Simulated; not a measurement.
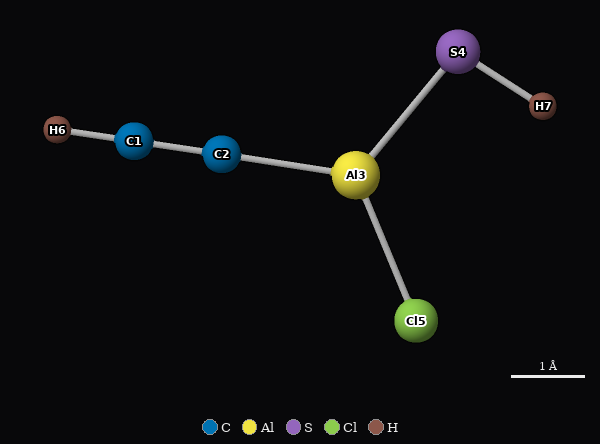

Fig. 1: The structure as given in the input (ball-and-stick view, seen on its broad side; atoms are numbered from 1 in the order of the input). Sticks mark near contacts.

Run report: C2H2AlClS, molecular dynamics (part 1 of 2)

C2H2AlClS, computed with RKS LDA/6-31G.

It belongs to a series of runs on one base structure; here: dynamics from the start. Figures and captions count atoms from 1; the log counts them from 0 in places.

Input:
```yaml
crystal:
  periodic: [false, false, false]
  atoms:
    - { symbol: C, position_ang: [1.909054, 0.872605, 1.313475] }
    - { symbol: C, position_ang: [0.967138, 0.516897, 0.609696] }
    - { symbol: Al, position_ang: [-0.476714, -0.016817, -0.470627] }
    - { symbol: S, position_ang: [-1.496016, -1.963177, -0.139167] }
    - { symbol: Cl, position_ang: [-1.205263, 1.248741, -2.082203] }
    - { symbol: H, position_ang: [2.736426, 1.185105, 1.931833] }
    - { symbol: H, position_ang: [-2.434624, -1.843364, -1.163008] }
basis:
  gaussian: { orbitals: "6-31G" }
hamiltonian:
  xc: lda
md:
  timestep: 1.0
  n_steps: 100
  ensemble: nvt_nose_hoover
  temperature: 400.0
  initial_velocities: maxwell_boltzmann
  seed: 36348
scf:
  lower_state_search: "off"
```

Command:
```bash
dft run input.yaml --threads 1 --pin off --max-ram 2048MiB --backend cpu --events-out ev --progress --plain --runs-dir out
```

Output:
```
Engine: dft, x86_64-unknown-linux-gnu
Functional definition: SPW92
  exchange = slater_x
  correlation = pw_c
these checks for a lower state are left out or cut short: stability, starts, cluster_reference, orbital_swaps, neighbouring_geometries, increment
784 factors; integrals over basis functions are off by at most 1.6e-4 eV
mean field evaluation 1: about -31927.0031 eV, gradient 4.4e1 eV
mean field evaluation 2: about -31915.7371 eV, gradient 7.2e1 eV
mean field evaluation 4: about -31932.6889 eV, gradient 1.1e1 eV
mean field evaluation 8: about -31933.0328 eV, gradient 1.5e-1 eV
mean field evaluation 16: about -31933.0329 eV, gradient 6.9e-7 eV
mean field -31933.03291258 eV, -1173.5173145500 hartree, gradient 1.0e-6 eV, S^2 0.000000; 0 other end points of the search recorded, 0 dependent functions left out
the calculation of the forces begins
reference -31933.03295039 eV, -1173.5173159396 hartree; 30, 30 occupied and 31, 31 virtual orbitals, 784 factors
md step     0: t =     0.00 fs  T =   400.0 K  F+E_penalty+E_count = -31933.03291258 eV  E_kin = 0.258520 eV  conserved = -31932.77439258 eV  (15 SCF iters)
these checks for a lower state are left out or cut short: stability, starts, cluster_reference, orbital_swaps, neighbouring_geometries, increment
784 factors; integrals over basis functions are off by at most 1.5e-4 eV
mean field -31933.01203547 eV, -1173.5165473307 hartree, gradient 1.5e-6 eV, S^2 0.000000; 0 other end points of the search recorded, 0 dependent functions left out
the calculation of the forces begins
reference -31933.01207330 eV, -1173.5165487206 hartree; 30, 30 occupied and 31, 31 virtual orbitals, 784 factors
md step     1: t =     1.00 fs  T =   369.5 K  F+E_penalty+E_count = -31933.01203547 eV  E_kin = 0.238784 eV  conserved = -31932.77325164 eV  (20 SCF iters)
[... from here on the SCF iterations and repeated set-up lines of each step are left out, up to the last step ...]
md step     2: t =     2.00 fs  T =   304.8 K  F+E_penalty+E_count = -31932.96777461 eV  E_kin = 0.197007 eV  conserved = -31932.77077217 eV  (20 SCF iters)
md step     3: t =     3.00 fs  T =   259.8 K  F+E_penalty+E_count = -31932.93748721 eV  E_kin = 0.167903 eV  conserved = -31932.76960071 eV  (20 SCF iters)
md step     4: t =     4.00 fs  T =   259.4 K  F+E_penalty+E_count = -31932.93855572 eV  E_kin = 0.167682 eV  conserved = -31932.77091208 eV  (20 SCF iters)
md step     5: t =     5.00 fs  T =   277.0 K  F+E_penalty+E_count = -31932.95179001 eV  E_kin = 0.179018 eV  conserved = -31932.77284575 eV  (20 SCF iters)
md step     6: t =     6.00 fs  T =   273.8 K  F+E_penalty+E_count = -31932.94949179 eV  E_kin = 0.176981 eV  conserved = -31932.77263142 eV  (20 SCF iters)
md step     7: t =     7.00 fs  T =   251.4 K  F+E_penalty+E_count = -31932.93365460 eV  E_kin = 0.162510 eV  conserved = -31932.77132127 eV  (20 SCF iters)
md step     8: t =     8.00 fs  T =   231.2 K  F+E_penalty+E_count = -31932.92106130 eV  E_kin = 0.149436 eV  conserved = -31932.77186463 eV  (21 SCF iters)
md step     9: t =     9.00 fs  T =   204.8 K  F+E_penalty+E_count = -31932.90481822 eV  E_kin = 0.132342 eV  conserved = -31932.77278439 eV  (21 SCF iters)
md step    10: t =    10.00 fs  T =   155.8 K  F+E_penalty+E_count = -31932.87218087 eV  E_kin = 0.100671 eV  conserved = -31932.77188624 eV  (21 SCF iters)
md step    11: t =    11.00 fs  T =   101.3 K  F+E_penalty+E_count = -31932.83521832 eV  E_kin = 0.065466 eV  conserved = -31932.77018690 eV  (21 SCF iters)
md step    12: t =    12.00 fs  T =    77.2 K  F+E_penalty+E_count = -31932.81882438 eV  E_kin = 0.049874 eV  conserved = -31932.76943480 eV  (21 SCF iters)
md step    13: t =    13.00 fs  T =   100.0 K  F+E_penalty+E_count = -31932.83439673 eV  E_kin = 0.064636 eV  conserved = -31932.77030415 eV  (21 SCF iters)
md step    14: t =    14.00 fs  T =   149.9 K  F+E_penalty+E_count = -31932.86851479 eV  E_kin = 0.096869 eV  conserved = -31932.77228349 eV  (21 SCF iters)
md step    15: t =    15.00 fs  T =   183.8 K  F+E_penalty+E_count = -31932.89163820 eV  E_kin = 0.118782 eV  conserved = -31932.77363443 eV  (21 SCF iters)
md step    16: t =    16.00 fs  T =   176.2 K  F+E_penalty+E_count = -31932.88547619 eV  E_kin = 0.113877 eV  conserved = -31932.77254093 eV  (21 SCF iters)
md step    17: t =    17.00 fs  T =   151.1 K  F+E_penalty+E_count = -31932.86708443 eV  E_kin = 0.097663 eV  conserved = -31932.77052451 eV  (21 SCF iters)
md step    18: t =    18.00 fs  T =   147.3 K  F+E_penalty+E_count = -31932.86484896 eV  E_kin = 0.095194 eV  conserved = -31932.77091782 eV  (21 SCF iters)
md step    19: t =    19.00 fs  T =   161.1 K  F+E_penalty+E_count = -31932.87474471 eV  E_kin = 0.104094 eV  conserved = -31932.77209073 eV  (20 SCF iters)
md step    20: t =    20.00 fs  T =   171.6 K  F+E_penalty+E_count = -31932.88079620 eV  E_kin = 0.110913 eV  conserved = -31932.77152767 eV  (20 SCF iters)
md step    21: t =    21.00 fs  T =   186.8 K  F+E_penalty+E_count = -31932.88953850 eV  E_kin = 0.120714 eV  conserved = -31932.77070254 eV  (20 SCF iters)
md step    22: t =    22.00 fs  T =   221.5 K  F+E_penalty+E_count = -31932.91227593 eV  E_kin = 0.143153 eV  conserved = -31932.77128233 eV  (20 SCF iters)
md step    23: t =    23.00 fs  T =   263.2 K  F+E_penalty+E_count = -31932.94037112 eV  E_kin = 0.170106 eV  conserved = -31932.77277298 eV  (20 SCF iters)
md step    24: t =    24.00 fs  T =   279.1 K  F+E_penalty+E_count = -31932.95106928 eV  E_kin = 0.180385 eV  conserved = -31932.77359534 eV  (19 SCF iters)
md step    25: t =    25.00 fs  T =   251.2 K  F+E_penalty+E_count = -31932.93163285 eV  E_kin = 0.162368 eV  conserved = -31932.77258100 eV  (19 SCF iters)
md step    26: t =    26.00 fs  T =   201.4 K  F+E_penalty+E_count = -31932.89695274 eV  E_kin = 0.130159 eV  conserved = -31932.77046763 eV  (19 SCF iters)
md step    27: t =    27.00 fs  T =   173.0 K  F+E_penalty+E_count = -31932.87759753 eV  E_kin = 0.111840 eV  conserved = -31932.76974031 eV  (19 SCF iters)
md step    28: t =    28.00 fs  T =   182.1 K  F+E_penalty+E_count = -31932.88441818 eV  E_kin = 0.117715 eV  conserved = -31932.77099309 eV  (20 SCF iters)
md step    29: t =    29.00 fs  T =   204.6 K  F+E_penalty+E_count = -31932.89976302 eV  E_kin = 0.132229 eV  conserved = -31932.77217213 eV  (20 SCF iters)
md step    30: t =    30.00 fs  T =   214.1 K  F+E_penalty+E_count = -31932.90553573 eV  E_kin = 0.138353 eV  conserved = -31932.77221161 eV  (20 SCF iters)
md step    31: t =    31.00 fs  T =   207.2 K  F+E_penalty+E_count = -31932.90021000 eV  E_kin = 0.133887 eV  conserved = -31932.77175942 eV  (21 SCF iters)
md step    32: t =    32.00 fs  T =   193.0 K  F+E_penalty+E_count = -31932.89052422 eV  E_kin = 0.124717 eV  conserved = -31932.77164418 eV  (21 SCF iters)
md step    33: t =    33.00 fs  T =   174.1 K  F+E_penalty+E_count = -31932.87840627 eV  E_kin = 0.112504 eV  conserved = -31932.77212078 eV  (21 SCF iters)
md step    34: t =    34.00 fs  T =   141.5 K  F+E_penalty+E_count = -31932.85731148 eV  E_kin = 0.091466 eV  conserved = -31932.77240322 eV  (21 SCF iters)
md step    35: t =    35.00 fs  T =    94.5 K  F+E_penalty+E_count = -31932.82528569 eV  E_kin = 0.061106 eV  conserved = -31932.77100231 eV  (21 SCF iters)
md step    36: t =    36.00 fs  T =    66.1 K  F+E_penalty+E_count = -31932.80468986 eV  E_kin = 0.042703 eV  conserved = -31932.76899795 eV  (20 SCF iters)
md step    37: t =    37.00 fs  T =    93.5 K  F+E_penalty+E_count = -31932.82329765 eV  E_kin = 0.060428 eV  conserved = -31932.77007752 eV  (22 SCF iters)
md step    38: t =    38.00 fs  T =   154.6 K  F+E_penalty+E_count = -31932.86537163 eV  E_kin = 0.099909 eV  conserved = -31932.77299021 eV  (21 SCF iters)
md step    39: t =    39.00 fs  T =   189.7 K  F+E_penalty+E_count = -31932.88829922 eV  E_kin = 0.122573 eV  conserved = -31932.77371213 eV  (20 SCF iters)
md step    40: t =    40.00 fs  T =   177.5 K  F+E_penalty+E_count = -31932.87849148 eV  E_kin = 0.114690 eV  conserved = -31932.77229066 eV  (20 SCF iters)
md step    41: t =    41.00 fs  T =   144.7 K  F+E_penalty+E_count = -31932.85532275 eV  E_kin = 0.093531 eV  conserved = -31932.77073466 eV  (21 SCF iters)
md step    42: t =    42.00 fs  T =   126.0 K  F+E_penalty+E_count = -31932.84229050 eV  E_kin = 0.081439 eV  conserved = -31932.77018815 eV  (21 SCF iters)
md step    43: t =    43.00 fs  T =   134.6 K  F+E_penalty+E_count = -31932.84797188 eV  E_kin = 0.086981 eV  conserved = -31932.77072068 eV  (21 SCF iters)
md step    44: t =    44.00 fs  T =   160.0 K  F+E_penalty+E_count = -31932.86466319 eV  E_kin = 0.103386 eV  conserved = -31932.77146490 eV  (21 SCF iters)
md step    45: t =    45.00 fs  T =   188.2 K  F+E_penalty+E_count = -31932.88212593 eV  E_kin = 0.121635 eV  conserved = -31932.77123469 eV  (21 SCF iters)
md step    46: t =    46.00 fs  T =   223.7 K  F+E_penalty+E_count = -31932.90380567 eV  E_kin = 0.144573 eV  conserved = -31932.77065176 eV  (21 SCF iters)
md step    47: t =    47.00 fs  T =   273.3 K  F+E_penalty+E_count = -31932.93628648 eV  E_kin = 0.176654 eV  conserved = -31932.77188265 eV  (20 SCF iters)
md step    48: t =    48.00 fs  T =   310.4 K  F+E_penalty+E_count = -31932.96124624 eV  E_kin = 0.200641 eV  conserved = -31932.77384724 eV  (20 SCF iters)
md step    49: t =    49.00 fs  T =   297.6 K  F+E_penalty+E_count = -31932.95141341 eV  E_kin = 0.192314 eV  conserved = -31932.77338649 eV  (20 SCF iters)
md step    50: t =    50.00 fs  T =   245.3 K  F+E_penalty+E_count = -31932.91401250 eV  E_kin = 0.158514 eV  conserved = -31932.77073239 eV  (19 SCF iters)
md step    51: t =    51.00 fs  T =   209.5 K  F+E_penalty+E_count = -31932.88827426 eV  E_kin = 0.135410 eV  conserved = -31932.76890522 eV  (19 SCF iters)
md step    52: t =    52.00 fs  T =   229.3 K  F+E_penalty+E_count = -31932.90127357 eV  E_kin = 0.148173 eV  conserved = -31932.76993567 eV  (19 SCF iters)
md step    53: t =    53.00 fs  T =   283.1 K  F+E_penalty+E_count = -31932.93776762 eV  E_kin = 0.182956 eV  conserved = -31932.77259198 eV  (19 SCF iters)
md step    54: t =    54.00 fs  T =   316.1 K  F+E_penalty+E_count = -31932.95894332 eV  E_kin = 0.204318 eV  conserved = -31932.77352708 eV  (20 SCF iters)
md step    55: t =    55.00 fs  T =   307.8 K  F+E_penalty+E_count = -31932.95071675 eV  E_kin = 0.198937 eV  conserved = -31932.77186190 eV  (20 SCF iters)
md step    56: t =    56.00 fs  T =   286.7 K  F+E_penalty+E_count = -31932.93503887 eV  E_kin = 0.185325 eV  conserved = -31932.77093371 eV  (21 SCF iters)
md step    57: t =    57.00 fs  T =   271.5 K  F+E_penalty+E_count = -31932.92498885 eV  E_kin = 0.175452 eV  conserved = -31932.77183914 eV  (21 SCF iters)
md step    58: t =    58.00 fs  T =   247.8 K  F+E_penalty+E_count = -31932.90879460 eV  E_kin = 0.160185 eV  conserved = -31932.77193337 eV  (21 SCF iters)
md step    59: t =    59.00 fs  T =   213.2 K  F+E_penalty+E_count = -31932.88421577 eV  E_kin = 0.137802 eV  conserved = -31932.77065829 eV  (21 SCF iters)
md step    60: t =    60.00 fs  T =   192.7 K  F+E_penalty+E_count = -31932.86901471 eV  E_kin = 0.124513 eV  conserved = -31932.76957249 eV  (20 SCF iters)
md step    61: t =    61.00 fs  T =   209.6 K  F+E_penalty+E_count = -31932.87936330 eV  E_kin = 0.135464 eV  conserved = -31932.76980541 eV  (20 SCF iters)
md step    62: t =    62.00 fs  T =   258.4 K  F+E_penalty+E_count = -31932.91153311 eV  E_kin = 0.167000 eV  conserved = -31932.77142842 eV  (21 SCF iters)
md step    63: t =    63.00 fs  T =   302.3 K  F+E_penalty+E_count = -31932.94062614 eV  E_kin = 0.195400 eV  conserved = -31932.77332282 eV  (20 SCF iters)
md step    64: t =    64.00 fs  T =   302.2 K  F+E_penalty+E_count = -31932.93917232 eV  E_kin = 0.195289 eV  conserved = -31932.77329079 eV  (21 SCF iters)
md step    65: t =    65.00 fs  T =   261.7 K  F+E_penalty+E_count = -31932.90930680 eV  E_kin = 0.169149 eV  conserved = -31932.77080067 eV  (21 SCF iters)
md step    66: t =    66.00 fs  T =   230.1 K  F+E_penalty+E_count = -31932.88654793 eV  E_kin = 0.148738 eV  conserved = -31932.76954480 eV  (21 SCF iters)
md step    67: t =    67.00 fs  T =   233.5 K  F+E_penalty+E_count = -31932.88911164 eV  E_kin = 0.150903 eV  conserved = -31932.77098872 eV  (21 SCF iters)
md step    68: t =    68.00 fs  T =   248.8 K  F+E_penalty+E_count = -31932.89860175 eV  E_kin = 0.160780 eV  conserved = -31932.77170505 eV  (21 SCF iters)
md step    69: t =    69.00 fs  T =   259.8 K  F+E_penalty+E_count = -31932.90390466 eV  E_kin = 0.167910 eV  conserved = -31932.77105844 eV  (21 SCF iters)
md step    70: t =    70.00 fs  T =   276.0 K  F+E_penalty+E_count = -31932.91295622 eV  E_kin = 0.178360 eV  conserved = -31932.77091833 eV  (21 SCF iters)
md step    71: t =    71.00 fs  T =   299.3 K  F+E_penalty+E_count = -31932.92753330 eV  E_kin = 0.193432 eV  conserved = -31932.77179078 eV  (21 SCF iters)
md step    72: t =    72.00 fs  T =   310.1 K  F+E_penalty+E_count = -31932.93402602 eV  E_kin = 0.200409 eV  conserved = -31932.77276899 eV  (21 SCF iters)
md step    73: t =    73.00 fs  T =   285.9 K  F+E_penalty+E_count = -31932.91678357 eV  E_kin = 0.184757 eV  conserved = -31932.77262169 eV  (21 SCF iters)
md step    74: t =    74.00 fs  T =   230.1 K  F+E_penalty+E_count = -31932.87769681 eV  E_kin = 0.148717 eV  conserved = -31932.77083766 eV  (21 SCF iters)
md step    75: t =    75.00 fs  T =   180.9 K  F+E_penalty+E_count = -31932.84304874 eV  E_kin = 0.116939 eV  conserved = -31932.76898703 eV  (21 SCF iters)
md step    76: t =    76.00 fs  T =   176.3 K  F+E_penalty+E_count = -31932.83953468 eV  E_kin = 0.113936 eV  conserved = -31932.76937637 eV  (21 SCF iters)
md step    77: t =    77.00 fs  T =   209.5 K  F+E_penalty+E_count = -31932.86193468 eV  E_kin = 0.135375 eV  conserved = -31932.77132705 eV  (21 SCF iters)
md step    78: t =    78.00 fs  T =   240.2 K  F+E_penalty+E_count = -31932.88178977 eV  E_kin = 0.155239 eV  conserved = -31932.77248697 eV  (20 SCF iters)
md step    79: t =    79.00 fs  T =   241.3 K  F+E_penalty+E_count = -31932.88097003 eV  E_kin = 0.155948 eV  conserved = -31932.77222470 eV  (21 SCF iters)
md step    80: t =    80.00 fs  T =   216.7 K  F+E_penalty+E_count = -31932.86299006 eV  E_kin = 0.140066 eV  conserved = -31932.77134640 eV  (21 SCF iters)
md step    81: t =    81.00 fs  T =   185.4 K  F+E_penalty+E_count = -31932.84119053 eV  E_kin = 0.119816 eV  conserved = -31932.77088189 eV  (20 SCF iters)
md step    82: t =    82.00 fs  T =   157.5 K  F+E_penalty+E_count = -31932.82255489 eV  E_kin = 0.101777 eV  conserved = -31932.77122340 eV  (20 SCF iters)
md step    83: t =    83.00 fs  T =   128.9 K  F+E_penalty+E_count = -31932.80319747 eV  E_kin = 0.083334 eV  conserved = -31932.77110521 eV  (20 SCF iters)
md step    84: t =    84.00 fs  T =   108.3 K  F+E_penalty+E_count = -31932.78744127 eV  E_kin = 0.069983 eV  conserved = -31932.76937081 eV  (19 SCF iters)
md step    85: t =    85.00 fs  T =   129.3 K  F+E_penalty+E_count = -31932.79998999 eV  E_kin = 0.083543 eV  conserved = -31932.76904374 eV  (20 SCF iters)
md step    86: t =    86.00 fs  T =   193.3 K  F+E_penalty+E_count = -31932.84345633 eV  E_kin = 0.124954 eV  conserved = -31932.77204193 eV  (20 SCF iters)
md step    87: t =    87.00 fs  T =   240.8 K  F+E_penalty+E_count = -31932.87476492 eV  E_kin = 0.155615 eV  conserved = -31932.77397436 eV  (20 SCF iters)
md step    88: t =    88.00 fs  T =   227.1 K  F+E_penalty+E_count = -31932.86323331 eV  E_kin = 0.146788 eV  conserved = -31932.77266755 eV  (20 SCF iters)
md step    89: t =    89.00 fs  T =   173.6 K  F+E_penalty+E_count = -31932.82504988 eV  E_kin = 0.112218 eV  conserved = -31932.77026362 eV  (20 SCF iters)
```

The LDA/6-31G dynamics run behind this (7 atoms in its input) took 2.6 min of wall time on one thread of AMD EPYC 7B13 (Zen 3), with a peak memory of 0.11 GiB. The host was shared, so the time is rough. The program was a development build.
